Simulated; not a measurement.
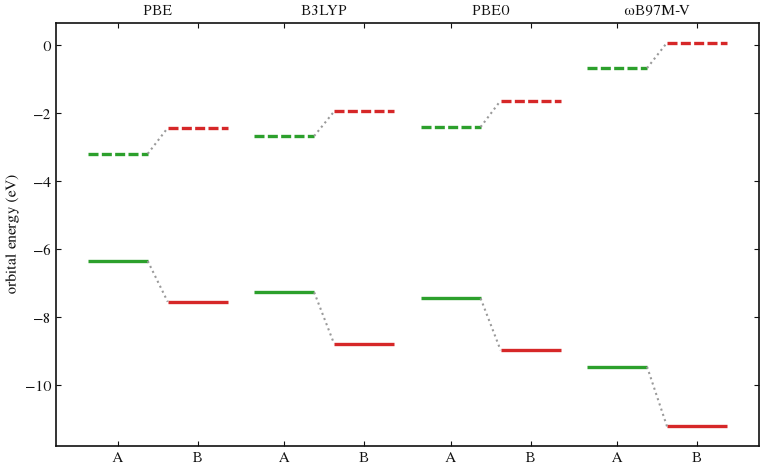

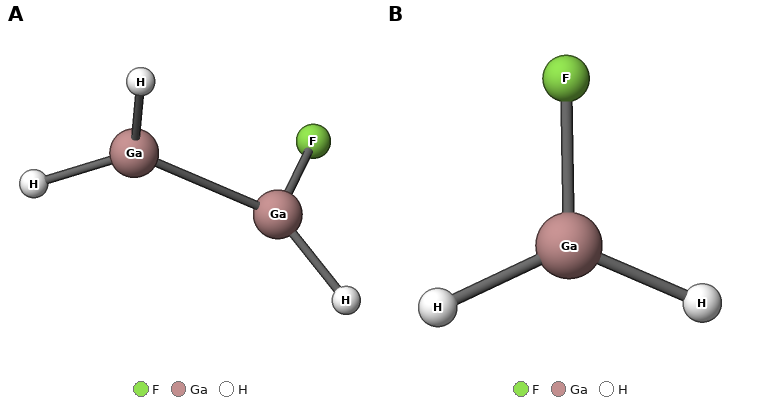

One change: A, Ga₂H₃F (SMILES [F][GaH][GaH2]), becomes B, GaH₂F (SMILES [F][GaH2]). GaH₂ on Ga is replaced by H. HOMO (solid) and LUMO (dashed) computed in def2-TZVPP at PBE0-D4/def2-TZVP geometries, both minima by their frequencies, gas phase. Empty levels above zero depend strongly on the basis.

### What does the change do to HOMO and LUMO?

PBE: the HOMO falls by 1.20 eV, the LUMO rises by 0.76 eV, and the separation goes from 3.16 to 5.12 eV. B3LYP: the HOMO falls by 1.52 eV, the LUMO rises by 0.72 eV, and the separation goes from 4.60 to 6.84 eV. PBE0: the HOMO falls by 1.53 eV, the LUMO rises by 0.78 eV, and the separation goes from 5.04 to 7.34 eV. ωB97M-V: the HOMO falls by 1.76 eV, the LUMO rises by 0.75 eV, and the separation goes from 8.79 to 11.29 eV.

### Do the functionals agree on the effect?

They agree on the direction for both levels; the HOMO shift lies between −1.76 and −1.20 eV and the LUMO shift between 0.72 and 0.78 eV, while the separations themselves differ by up to 6.2 eV between functionals.
